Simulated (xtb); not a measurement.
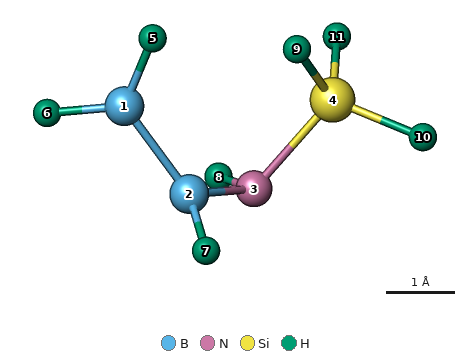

*The input geometry (ball-and-stick view, seen at a tilt; atoms are numbered from 1 in the order of the input).*

Bond lengths as drawn: B–B 1.66 Å, B–H 1.17 to 1.19 Å, B–N 1.51 Å, H–N 1.03 Å, H–Si 1.46 to 1.48 Å and N–Si 1.79 Å.

**B$_{2}$SiNH$_{7}$ (charge −1): molecular dynamics (part 1 of 2)**

The run: molecular dynamics of B$_{2}$SiNH$_{7}$, charge −1, multiplicity 2. Method and program: GFN2-xTB, ALPB solvent methanol (xtb 6.7.1).

## The input
```python
import subprocess
from rdkit import Chem
from rdkit.Chem import AllChem

mol = Chem.AddHs(Chem.MolFromSmiles("BBN[SiH3]"))
AllChem.EmbedMolecule(mol, randomSeed=578)
Chem.MolToXYZFile(mol, "conf.xyz")
run = subprocess.run(["xtb", "conf.xyz", "-I", "xtb.inp", "--md", "-c", "-1", "--uhf", "1", "--alpb", "methanol", "reference"], capture_output=True, text=True)
print(run.stdout)
```

## File xtb.inp
```
$md
   temp=350
   time=1
   step=4
   dump=40
   hmass=4
   shake=1
$end
```

## File conf.xyz
```
11

B      1.720577    0.581533   -0.134569
B      0.853239   -0.805909   -0.431286
N     -0.375504   -1.145661    0.378343
Si    -1.539887    0.188208    0.089948
H      1.319399    1.662007   -0.355565
H      2.743412    0.419293    0.438216
H      0.926875   -1.337650   -1.488065
H     -0.126123   -1.250805    1.374967
H     -0.824261    1.290241   -0.582400
H     -2.688566   -0.295126   -0.669377
H     -2.009162    0.693870    1.379788
```

Launched with:
```bash
python calc.py
```

## The program's output
```
* xtb version 6.7.1
   ID    Z sym.   atoms
    1    5 B      1, 2
    2    7 N      3
    3   14 Si     4
    4    1 H      5-11

           -------------------------------------------------
          |                Calculation Setup                |
           -------------------------------------------------

          program call               : xtb conf.xyz -I xtb.inp --md -c -1 --uhf 1 --alpb methanol reference
          coordinate file            : conf.xyz
          omp threads                :                     1

           -------------------------------------------------
          |                 G F N 2 - x T B                 |
           -------------------------------------------------

      * Hamiltonian:
        H0-scaling (s, p, d)           1.850000    2.230000    2.230000
        zeta-weighting                 0.500000
      * Dispersion:
        s8                             2.700000
        a1                             0.520000
        a2                             5.000000
        s9                             5.000000
      * Repulsion:
        kExp                           1.500000    1.000000
        rExp                           1.000000
      * Coulomb:
        alpha                          2.000000
        third order                    shell-resolved
        anisotropic                    true
        a3                             3.000000
        a5                             4.000000
        cn-shift                       1.200000
        cn-exp                         4.000000
        max-rad                        5.000000

      * Solvation model:               ALPB
        Solvent                        methanol
        Parameter file                 internal GFN2-xTB/ALPB
        Dielectric constant                3.2700E+01
        Reference state                gsolv=reference [X=1]
        Free energy shift                  4.7152E-03 Eh       2.9588E+00 kcal/mol
        Temperature                        3.5000E+02 K
        Density                            7.9200E-01 kg/L
        Solvent mass                       3.2040E+01 g/mol
        Interaction kernel             P16
        Born radius scaling (c1)           1.6600E+00
        Born radii integrator          GBOBC
        Born offset                        0.0000E+00 a0       0.0000E+00 AA
        H-bond correction              true
        Ion screening                  false
        Surface tension                    1.0000E-05 Eh       1.5569E+01 dyn/cm
        Grid points                               230 per atom

          ...................................................
          :                      SETUP                      :
          :.................................................:
          :  # basis functions                  29          :
          :  # atomic orbitals                  28          :
          :  # shells                           16          :
          :  # electrons                        23          :
          :  max. iterations                   250          :
          :  Hamiltonian                  GFN2-xTB          :
          :  restarted?                      false          :
          :  GBSA solvation                   true          :
          :  PC potential                    false          :
          :  electronic temp.          300.0000000     K    :
          :  accuracy                    1.0000000          :
          :  -> integral cutoff          0.2500000E+02      :
          :  -> integral neglect         0.1000000E-07      :
          :  -> SCF convergence          0.1000000E-05 Eh   :
          :  -> wf. convergence          0.1000000E-03 e    :
          :  Broyden damping             0.4000000          :
          :  net charge                         -1          :
          :  unpaired electrons                  1          :
          ...................................................

 iter      E             dE          RMSdq      gap      omega  full diag
   1    -10.6806550 -0.106807E+02  0.117E+01    0.22       0.0  T
   2    -10.8527474 -0.172092E+00  0.756E+00    0.67       1.0  T
   3    -10.8174735  0.352739E-01  0.613E+00    0.49       1.0  T
   4    -10.8397136 -0.222401E-01  0.371E+00    1.42       1.0  T
   5    -10.8629092 -0.231957E-01  0.397E+00    0.96       1.0  T
   6    -10.9593375 -0.964283E-01  0.184E+00    0.70       1.0  T
   7    -10.9745712 -0.152338E-01  0.689E-01    0.66       1.0  T
   8    -10.9753779 -0.806633E-03  0.460E-01    0.66       1.0  T
   9    -10.9765022 -0.112434E-02  0.187E-01    0.66       1.0  T
  10    -10.9765511 -0.489329E-04  0.107E-01    0.65       1.0  T
  11    -10.9766075 -0.563262E-04  0.242E-02    0.65       1.2  T
  12    -10.9766084 -0.979994E-06  0.110E-02    0.65       2.7  T
  13    -10.9766086 -0.183815E-06  0.821E-03    0.65       3.7  T
  14    -10.9766089 -0.237967E-06  0.119E-03    0.65      25.3  T
  15    -10.9766089  0.302157E-08  0.110E-03    0.65      27.4  T
  16    -10.9766089 -0.593781E-08  0.126E-04    0.65     238.8  T
  17    -10.9766089 -0.784972E-11  0.488E-05    0.65     617.3  T

   *** convergence criteria satisfied after 17 iterations ***

         #    Occupation            Energy/Eh            Energy/eV
      -------------------------------------------------------------
         1        2.0000           -0.6591621             -17.9367
       ...           ...                  ...                  ...
         6        2.0000           -0.3969592             -10.8018
         7        2.0000           -0.3897811             -10.6065
         8        2.0000           -0.3662253              -9.9655
         9        2.0000           -0.3590399              -9.7700
        10        2.0000           -0.3351210              -9.1191
        11        2.0000           -0.2695311              -7.3343
        12        1.0000           -0.1617571              -4.4016 (HOMO)
        13        0.0000           -0.1377481              -3.7483 (LUMO)
        14                         -0.1239333              -3.3724
        15                         -0.1131005              -3.0776
        16                         -0.0991110              -2.6969
        17                          0.0013862               0.0377
       ...                                ...                  ...
        28                          0.7595913              20.6695
      -------------------------------------------------------------
                  HL-Gap            0.0240089 Eh            0.6533 eV
             Fermi-level           -0.1826984 Eh           -4.9715 eV

 SCC (total)                   0 d,  0 h,  0 min,  0.004 sec
 SCC setup                      ...        0 min,  0.000 sec (  4.013%)
 Dispersion                     ...        0 min,  0.000 sec (  0.654%)
 classical contributions        ...        0 min,  0.000 sec (  0.178%)
 integral evaluation            ...        0 min,  0.001 sec ( 13.132%)
 iterations                     ...        0 min,  0.002 sec ( 55.396%)
 molecular gradient             ...        0 min,  0.001 sec ( 24.877%)
 printout                       ...        0 min,  0.000 sec (  1.617%)

         :::::::::::::::::::::::::::::::::::::::::::::::::::::
         ::                     SUMMARY                     ::
         :::::::::::::::::::::::::::::::::::::::::::::::::::::
         :: total energy             -10.876285812938 Eh    ::
         :: total w/o Gsasa/hb       -10.865630187975 Eh    ::
         :: gradient norm              0.071565140186 Eh/a0 ::
         :: HOMO-LUMO gap              0.653315919487 eV    ::
         ::.................................................::
         :: SCC energy               -10.976603536409 Eh    ::
         :: -> isotropic ES            0.180555622733 Eh    ::
         :: -> anisotropic ES          0.011889939595 Eh    ::
         :: -> anisotropic XC          0.000384229860 Eh    ::
         :: -> dispersion             -0.009309109450 Eh    ::
         :: -> Gsolv                  -0.085099572517 Eh    ::
         ::    -> Gelec               -0.074443947555 Eh    ::
         ::    -> Gsasa               -0.008155237562 Eh    ::
         ::    -> Ghb                 -0.007215554238 Eh    ::
         ::    -> Gshift               0.004715166838 Eh    ::
         :: repulsion energy           0.100317723471 Eh    ::
         :: add. restraining           0.000000000000 Eh    ::
         :: total charge              -1.000000000002 e     ::
         :::::::::::::::::::::::::::::::::::::::::::::::::::::

           -------------------------------------------------
          |                Property Printout                |
           -------------------------------------------------

    * Orbital Energies and Occupations

         #    Occupation            Energy/Eh            Energy/eV
      -------------------------------------------------------------
         1        2.0000           -0.6591621             -17.9367
         2        2.0000           -0.5019997             -13.6601
         3        2.0000           -0.4358127             -11.8591
         4        2.0000           -0.4218172             -11.4782
         5        2.0000           -0.4006823             -10.9031
         6        2.0000           -0.3969592             -10.8018
         7        2.0000           -0.3897811             -10.6065
         8        2.0000           -0.3662253              -9.9655
         9        2.0000           -0.3590399              -9.7700
        10        2.0000           -0.3351210              -9.1191
        11        2.0000           -0.2695311              -7.3343
        12        1.0000           -0.1617571              -4.4016 (HOMO)
        13        0.0000           -0.1377481              -3.7483 (LUMO)
        14                         -0.1239333              -3.3724
        15                         -0.1131005              -3.0776
        16                         -0.0991110              -2.6969
        17                          0.0013862               0.0377
        18                          0.0351251               0.9558
        19                          0.1584311               4.3111
        20                          0.3068291               8.3492
        21                          0.3660599               9.9610
        22                          0.3905569              10.6276
        23                          0.4389382              11.9441
       ...                                ...                  ...
        28                          0.7595913              20.6695
      -------------------------------------------------------------
                  HL-Gap            0.0240089 Eh            0.6533 eV
             Fermi-level           -0.1826984 Eh           -4.9715 eV

     #   Z          covCN         q      C6AA      α(0)
     1   5 B        2.831     0.102    19.727     7.418
     2   5 B        2.878     0.168    18.698     7.218
     3   7 N        2.511    -0.475    32.609     8.480
     4  14 Si       3.719     0.442    98.506    19.003
     5   1 H        0.938    -0.260    16.688     6.387
     6   1 H        0.934    -0.273    18.305     6.690
     7   1 H        0.933    -0.268    17.694     6.577
     8   1 H        0.859     0.096     1.831     2.120
     9   1 H        0.915    -0.169     8.761     4.630
    10   1 H        0.919    -0.166     8.547     4.572
    11   1 H        0.918    -0.197    10.614     5.095

 Mol. C6AA /au·bohr⁶  :       2233.145967
 Mol. C8AA /au·bohr⁸  :      60004.359896
 Mol. α(0) /au        :         78.189746

Wiberg/Mayer (AO) data.
largest (>0.10) Wiberg bond orders for each atom

 ---------------------------------------------------------------------------
     #   Z sym  total        # sym  WBO       # sym  WBO       # sym  WBO
 ---------------------------------------------------------------------------
     1   5 B    3.350 --     2 B    1.305     5 H    0.915     6 H    0.912
                             4 Si   0.176
     2   5 B    3.321 --     1 B    1.305     3 N    0.972     7 H    0.907
                             4 Si   0.101
     3   7 N    3.126 --     4 Si   1.068     2 B    0.972     8 H    0.970
     4  14 Si   3.942 --     3 N    1.068    10 H    0.867    11 H    0.861
                             9 H    0.857     1 B    0.176     2 B    0.101
     5   1 H    0.932 --     1 B    0.915
     6   1 H    0.926 --     1 B    0.912
     7   1 H    0.928 --     2 B    0.907
     8   1 H    0.991 --     3 N    0.970
     9   1 H    0.971 --     4 Si   0.857
    10   1 H    0.973 --     4 Si   0.867
    11   1 H    0.961 --     4 Si   0.861
 ---------------------------------------------------------------------------

Topologies differ in total number of bonds
Writing topology from bond orders to xtbtopo.mol

molecular dipole:
                 x           y           z       tot (Debye)
 q only:       -1.047      -0.120       0.408
   full:       -0.607       0.011       0.457       1.930
molecular quadrupole (traceless):
                xx          xy          yy          xz          yz          zz
 q only:       -6.939      -2.994       1.015       1.262      -2.283       5.924
  q+dip:      -11.157      -1.348       2.931       2.979      -2.321       8.226
   full:       -9.461      -2.824       0.925       2.100      -2.353       8.536

           -------------------------------------------------
          | TOTAL ENERGY              -10.876285812938 Eh   |
          | GRADIENT NORM               0.071565140186 Eh/α |
          | HOMO-LUMO GAP               0.653315919487 eV   |
           -------------------------------------------------
           -------------------------------------------------
          |               Molecular Dynamics                |
           -------------------------------------------------
 trajectories on xtb.trj or xtb.trj.<n>

 MD time /ps        :    1.00
 dt /fs             :    4.00
 SCC accuracy       :    2.00
 temperature /K     :  350.00
 max steps          :   250
 block length (av.) :  1250
 dumpstep(trj) /fs  :   40.00    10
 dumpstep(coords)/fs: 1000.00   250
 H atoms mass (amu) :     4
 # deg. of freedom  :    26
 SHAKE on. # bonds  :           7  all: F
 Berendsen THERMOSTAT on
         time (ps)    <Epot>      Ekin   <T>   T     Etot
      0    0.00      0.00000   0.0419    0.    0.   -10.83437
    200    0.80    -10.84811   0.0314  872.  763.   -10.88499
 average properties
 Epot               :  -10.860464694997892
 Epot (accurate SCC):  -10.904981383546129
 Ekin               :   3.4120051211563300E-002
 Etot               :  -10.826344643786330
 T                  :   828.79001331119264
 normal exit of md()

------------------------------------------------------------------------
------------------------------------------------------------------------
 total:
 *  cpu-time:     0 d,  0 h,  0 min,  0.768 sec
 * ratio c/w:     1.000 speedup
 SCF:
 *  cpu-time:     0 d,  0 h,  0 min,  0.004 sec
 * ratio c/w:     1.000 speedup
 MD:
 *  cpu-time:     0 d,  0 h,  0 min,  0.757 sec
 * ratio c/w:     1.000 speedup
```
